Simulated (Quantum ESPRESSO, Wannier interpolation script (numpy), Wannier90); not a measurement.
# 2H SnSe2 monolayer: intrinsic spin Hall effect, part 2 of 3

How well does 2H SnSe2 monolayer turn a charge current into a spin current?

Quantum ESPRESSO and Wannier90; PBE, plane waves, spinors with spin–orbit coupling; Wannier interpolation.

So far. Step 3 (Relaxation): Over 10 geometries the lattice constant goes from 3.555 to 3.713 Å and the thickness between the outer atoms from 3.57 to 3.48 Å; the total force ends at 4.0e-4 eV/Å. Step 4 (Self-consistent run): The run, held to time reversal, converged; its Fermi energy lies at 0.29 eV on this program's zero.

### 8. Wannier90

Level of this step: PBE plane-wave DFT on spinors with spin-orbit coupling, PseudoDojo norm-conserving fully relativistic potentials; Wannier functions (Wannier90).

The subspace is chosen for smoothness across the zone with the frozen states kept; with no localisation steps the functions are the projections of the trial orbitals on that subspace.

Contents of w.win:

```
num_wann = 24
num_bands = 81
exclude_bands = 1-30
dis_win_max = 17.67
dis_froz_max = 3.29
dis_num_iter = 100
dis_conv_tol = 1e-7
dis_mix_ratio = 0.8
num_iter = 0
conv_tol = 1e-6
conv_window = 4
num_print_cycles = 50
guiding_centres = true
spinors = true
spn_formatted = true
write_u_matrices = true
begin projections
f=0.000000,0.000000,0.500000:s;p
f=0.333333,0.666667,0.606554:s;p
f=0.333333,0.666667,0.393446:s;p
end projections
begin unit_cell_cart
ang
 3.71261882 0.00000000 0.00000000
 -1.85630941 3.21522221 0.00000000
 0.00000000 0.00000000 16.35000000
end unit_cell_cart
begin atoms_frac
Sn 0.00000000 0.00000000 0.50000000
Se 0.33333333 0.66666667 0.60655411
Se 0.33333333 0.66666667 0.39344589
end atoms_frac
mp_grid = 4 4 1
begin kpoints
 0.0000000000 0.0000000000 0.0000000000
 0.0000000000 0.2500000000 0.0000000000
 0.0000000000 0.5000000000 0.0000000000
 ... (the rest of the uniform mesh)
end kpoints
```

Run with:

```
> OMP_NUM_THREADS=1 mpirun -n 4 wannier90.x w > wannier90.out
```

The program printed:

```text
[excerpt: banners, tables of k-points and intermediate centres left out]
                                    SYSTEM
                                    ------
                              Lattice Vectors (Ang)
                    a_1     3.712619   0.000000   0.000000
                    a_2    -1.856309   3.215222   0.000000
                    a_3     0.000000   0.000000  16.350000
                   Unit Cell Volume:     195.16822  (Ang^3)
                        Reciprocal-Space Vectors (Ang^-1)
                    b_1     1.692386   0.977100  -0.000000
                    b_2     0.000000   1.954199   0.000000
                    b_3     0.000000  -0.000000   0.384293
 *----------------------------------------------------------------------------*
 |   Site       Fractional Coordinate          Cartesian Coordinate (Ang)     |
 +----------------------------------------------------------------------------+
 | sn   1   0.00000   0.00000   0.50000   |    0.00000   0.00000   8.17500    |
 | se   1   0.33333   0.66667   0.60655   |   -0.00000   2.14348   9.91716    |
 | se   2   0.33333   0.66667   0.39345   |   -0.00000   2.14348   6.43284    |
 *----------------------------------------------------------------------------*
                                ------------
                                K-POINT GRID
                                ------------
             Grid size =  4 x  4 x  1      Total points =   16
 *---------------------------------- MAIN ------------------------------------*
 |  Number of Wannier Functions               :                24             |
 |  Number of Objective Wannier Functions     :                24             |
[... cut ...]
 +----------------------------------------------------------------------------+
 Writing checkpoint file w.chk... done
 *------------------------------- WANNIERISE ---------------------------------*
[... further iterations ...]
 | Iter  Delta Spread     RMS Gradient      Spread (Ang^2)            |<-- CONV
 +--------------------------------------------------------------------+<-- CONV
 Initial State
      0     0.439E+02     0.0000000000       43.8620474291             <-- CONV
 Final State
  WF centre and spread    1  (  0.000001, -0.000001,  8.175000 )     1.84990832
  WF centre and spread    2  (  0.000001, -0.000001,  8.175000 )     1.84990832
  WF centre and spread    3  (  0.000000, -0.000000,  8.175000 )     2.18422210
  WF centre and spread    4  (  0.000000, -0.000000,  8.175000 )     2.18422210
  WF centre and spread    5  ( -0.000001,  0.230587,  8.175000 )     2.65492560
  WF centre and spread    6  ( -0.000001,  0.230587,  8.175000 )     2.65492560
  WF centre and spread    7  (  0.000000, -0.243636,  8.175000 )     2.65544091
  WF centre and spread    8  (  0.000000, -0.243636,  8.175000 )     2.65544091
  WF centre and spread    9  ( -0.000017,  2.143491,  9.913262 )     1.04719513
  WF centre and spread   10  ( -0.000017,  2.143491,  9.913262 )     1.04719513
  WF centre and spread   11  ( -0.000001,  2.143482,  9.889962 )     1.92430703
  WF centre and spread   12  ( -0.000001,  2.143482,  9.889962 )     1.92430703
  WF centre and spread   13  (  0.000017,  2.120513,  9.944075 )     1.66086299
  WF centre and spread   14  (  0.000017,  2.120513,  9.944075 )     1.66086299
  WF centre and spread   15  ( -0.000000,  2.167615,  9.944072 )     1.66089823
  WF centre and spread   16  ( -0.000000,  2.167615,  9.944072 )     1.66089823
  WF centre and spread   17  ( -0.000017,  2.143491,  6.436738 )     1.04719513
  WF centre and spread   18  ( -0.000017,  2.143491,  6.436738 )     1.04719513
  WF centre and spread   19  ( -0.000001,  2.143482,  6.460038 )     1.92430703
  WF centre and spread   20  ( -0.000001,  2.143482,  6.460038 )     1.92430703
  WF centre and spread   21  (  0.000017,  2.120513,  6.405925 )     1.66086299
  WF centre and spread   22  (  0.000017,  2.120513,  6.405925 )     1.66086299
  WF centre and spread   23  ( -0.000000,  2.167615,  6.405928 )     1.66089823
  WF centre and spread   24  ( -0.000000,  2.167615,  6.405928 )     1.66089823
  Sum of centres and spreads ( -0.000004, 34.274305,196.200000 )    43.86204737
         Spreads (Ang^2)       Omega I      =    29.054858267
        ================       Omega D      =     0.084539050
                               Omega OD     =    14.722650111
    Final Spread (Ang^2)       Omega Total  =    43.862047429
 Writing checkpoint file w.chk... done
 *---------------------------------------------------------------------------*
 |                               PLOTTING                                    |
 *---------------------------------------------------------------------------*
 All done: wannier90 exiting
```

Numbers from this step:

- gauge-invariant spread: 29.05 Å²
- diagonal spread: 0.08454 Å²
- off-diagonal spread: 14.72 Å²
- total spread: 43.86 Å²

### 9. Check of the interpolation

Before any sum the model is held against the path.

Contents of w.win:

```
(the same file with)
geninterp = true
```

Run with:

```
> OMP_NUM_THREADS=1 postw90.x w > geninterp.out
```

The program printed:

```text
[excerpt: banners, tables of k-points and intermediate centres left out]
                                    SYSTEM
                                    ------
                              Lattice Vectors (Ang)
                    a_1     3.712619   0.000000   0.000000
                    a_2    -1.856309   3.215222   0.000000
                    a_3     0.000000   0.000000  16.350000
                   Unit Cell Volume:     195.16822  (Ang^3)
                        Reciprocal-Space Vectors (Ang^-1)
                    b_1     1.692386   0.977100  -0.000000
                    b_2     0.000000   1.954199   0.000000
                    b_3     0.000000  -0.000000   0.384293
 *----------------------------------------------------------------------------*
 |   Site       Fractional Coordinate          Cartesian Coordinate (Ang)     |
 +----------------------------------------------------------------------------+
 | sn   1   0.00000   0.00000   0.50000   |    0.00000   0.00000   8.17500    |
 | se   1   0.33333   0.66667   0.60655   |   -0.00000   2.14348   9.91716    |
 | se   2   0.33333   0.66667   0.39345   |   -0.00000   2.14348   6.43284    |
 *----------------------------------------------------------------------------*
 *-------------------------------- POSTW90 -----------------------------------*
 |  Number of Wannier Functions               :                24             |
 |  Number of electrons per state             :                 1             |
 |  Scissor shift applied to conduction bands :             0.000             |
 |  Number of valence bands                   :       not defined             |
 |  Fermi energy (eV)                         :             0.000             |
 |  Output verbosity (1=low, 5=high)          :                 1             |
[... cut ...]
 *----------------------------------------------------------------------------*
 *----------------------------------------------------------------------------*
 *------------------------Generic Band Interpolation--------------------------*
 |  Compute Properties at given k-points      :                 T             |
 |  Calculate band gradients                  :                 F             |
 |  Write data into a single file             :                 T             |
 *----------------------------------------------------------------------------*
 *---------------------------------- K-MESH ----------------------------------*
 +----------------------------------------------------------------------------+
 |                    Distance to Nearest-Neighbour Shells                    |
 |                    ------------------------------------                    |
 |          Shell             Distance (Ang^-1)          Multiplicity         |
 |          -----             -----------------          ------------         |
 +----------------------------------------------------------------------------+
 | The b-vectors are chosen automatically                                     |
 | The following shells are used:                       1,  2                 |
 +----------------------------------------------------------------------------+
 |                        Shell   # Nearest-Neighbours                        |
 |                        -----   --------------------                        |
 |                          1               2                                 |
 |                          2               6                                 |
 +----------------------------------------------------------------------------+
 | Completeness relation is fully satisfied [Eq. (B1), PRB 56, 12847 (1997)]  |
 +----------------------------------------------------------------------------+
 |                  b_k Vectors (Ang^-1) and Weights (Ang^2)                  |
 |                  ----------------------------------------                  |
 |            No.         b_k(x)      b_k(y)      b_k(z)        w_b           |
 |            ---        --------------------------------     --------        |
 +----------------------------------------------------------------------------+
 |                           b_k Directions (Ang^-1)                          |
 |                           -----------------------                          |
 |            No.           x           y           z                         |
 |            ---        --------------------------------                     |
 +----------------------------------------------------------------------------+
 Reading restart information from file w.chk :
 written on   at 23:39:48 ... done
 *---------------------------------------------------------------------------*
 |                      Generic Band Interpolation routines                  |
 *---------------------------------------------------------------------------*
 |                                All done.                                  |
 *---------------------------------------------------------------------------*
 *===========================================================================*
 *===========================================================================*
 All done: postw90 exiting
```

Wannier model against the run's bands. Electronic bands along the path, in eV, zero at the Fermi level; # counts the bands kept:

```
point     #7     #8     #9    #10    #11    #12   #13   #14
    Γ  -0.17  -0.17   0.18   0.18   0.65   0.65  4.19  4.19
    M  -0.77  -0.77  -0.72  -0.72  -0.07  -0.07  2.19  2.19
    K  -2.69  -2.52  -0.57  -0.55   0.63   0.80  2.08  2.15
    Γ  -0.17  -0.17   0.18   0.18   0.65   0.65  4.19  4.19
```

The same for DFT:

```
point     #7     #8     #9    #10    #11    #12   #13   #14
    Γ  -0.17  -0.17   0.18   0.18   0.65   0.65  3.57  3.57
    M  -0.77  -0.77  -0.72  -0.72  -0.07  -0.07  2.19  2.19
    K  -2.63  -2.45  -0.57  -0.54   0.64   0.81  2.12  2.17
    Γ  -0.17  -0.17   0.18   0.18   0.65   0.65  3.57  3.57
```

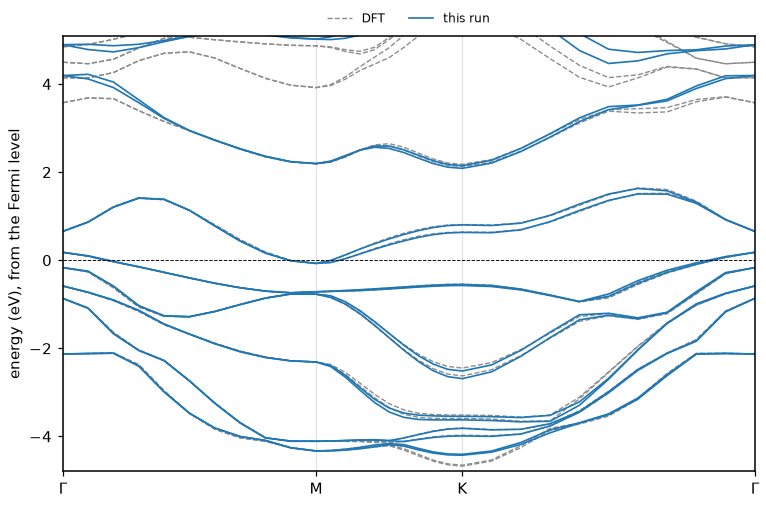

Electronic bands along the path; dashed: DFT.

Read from the output:

```yaml
miss_along_the_path_near_the_fermi_energy_r_m_s: 0.0129 eV
miss_along_the_path_near_the_fermi_energy_largest: 0.0469 eV
```

(Continued in part 3 of 3.)

[Logs and program files are shortened in this print: banners, set-up blocks, solver, clock and traceback lines can be left out without a mark of their own.]

[Logs are printed without paths, hosts, clocks, repeated set-up lines and the standing remarks that a program may print on its own settings, such as how far it seeks lower states.]

[Hosts, paths, dates, database ids (printed as entryN), source tags and the programs' standing remarks are cut or masked in the printed files.]

[Where a cell is said to come from a database of computed structures, the database is the Materials Project.]

[Lattice constants of own cells that a recipe calls measured were typed without a cited source.]

[This study's Quantum ESPRESSO runs used version 7.5.]
